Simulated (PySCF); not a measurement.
**Run report: CH8BOPSi, excited-state calculation**

System: CH8BOPSi, SMILES COBP[SiH3].
Method: TDA X3LYP/6-31++G**, vertical, gas phase, core orbitals frozen in the response (PySCF 2.14.0).

The run did not end well. The geometry comes from this level: GFN2-xTB.

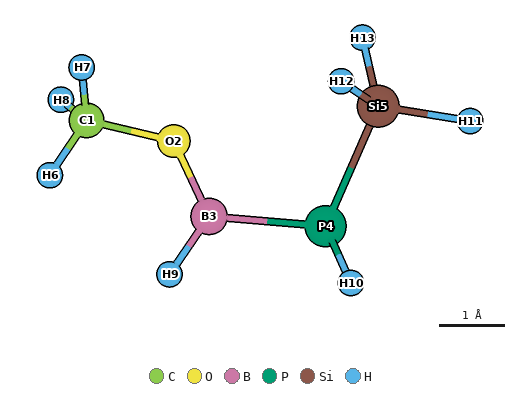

Figure 1. The structure (ball-and-stick view, seen on its broad side; atoms are numbered from 1 in the order of the input).

### The input
```
{"job": {"kind": "uv", "xc": "X3LYP", "basis": "6-31++G**", "nstates": 3, "ntriplets": 5, "tda": true, "scf": {"max_cycle": 8}}, "charge": 0, "multiplicity": 1}
C     -2.248901     0.170897    -0.765104
O     -0.977370    -0.256721    -0.342080
B     -0.565258    -0.303985     0.921491
P      1.143908    -1.056232     1.160518
Si     2.314209     0.067674    -0.359116
H     -2.887917     0.428280     0.083727
H     -2.125941     1.045229    -1.408477
H     -2.711839    -0.633562    -1.340516
H     -1.244404     0.027623     1.829328
H      1.524985    -0.353904     2.283811
H      3.712794    -0.015413     0.063243
H      1.953625     1.484918    -0.503425
H      2.107721    -0.604318    -1.641128
```

The first line tells a small driver script what to run in PySCF; the rest is the geometry in Å.

Run on 1 CPU thread, shared host.

Command:
```bash
OMP_NUM_THREADS=1 python <driver script> task.json out
```

### The program's output
```
final grid: 100456 points
cycle   1  E = -773.6666165808  dE =  3.250e-01  |g| = 5.568e-01  |ddm| = 3.331e+00
cycle   2  E = -773.5296460826  dE =  1.370e-01  |g| = 1.005e+00  |ddm| = 1.573e+00
cycle   3  E = -773.7293839255  dE = -1.997e-01  |g| = 7.626e-02  |ddm| = 1.099e+00
cycle   4  E = -773.7306299864  dE = -1.246e-03  |g| = 2.898e-02  |ddm| = 1.751e-01
cycle   5  E = -773.7309321445  dE = -3.022e-04  |g| = 5.321e-03  |ddm| = 7.415e-02
cycle   6  E = -773.7309417451  dE = -9.601e-06  |g| = 1.309e-03  |ddm| = 1.441e-02
cycle   7  E = -773.7309422462  dE = -5.011e-07  |g| = 2.722e-04  |ddm| = 2.196e-03
cycle   8  E = -773.7309422666  dE = -2.031e-08  |g| = 6.444e-05  |ddm| = 5.730e-04
SCF not converged, last energy = -773.7309422666
```

### What the run reported

```json
{"quantity": "outcome", "value": "not converged"}
{"quantity": "total energy", "value": "−773.730942 hartree"}
{"quantity": "HOMO", "value": "−6.76 eV"}
{"quantity": "LUMO", "value": "−0.73 eV"}
{"quantity": "dipole moment", "value": "2.38 D"}
{"quantity": "wall time", "value": "5 s"}
{"quantity": "peak memory", "value": "0.61 GiB"}
```

### What went wrong

Some settings of this run were drawn to be unusual or wrong. The run did not converge. At least one of its steps failed, so the values that rest on that step are not results.

Hardware used: one thread of Arm Neoverse V2. The machine was shared with other jobs.
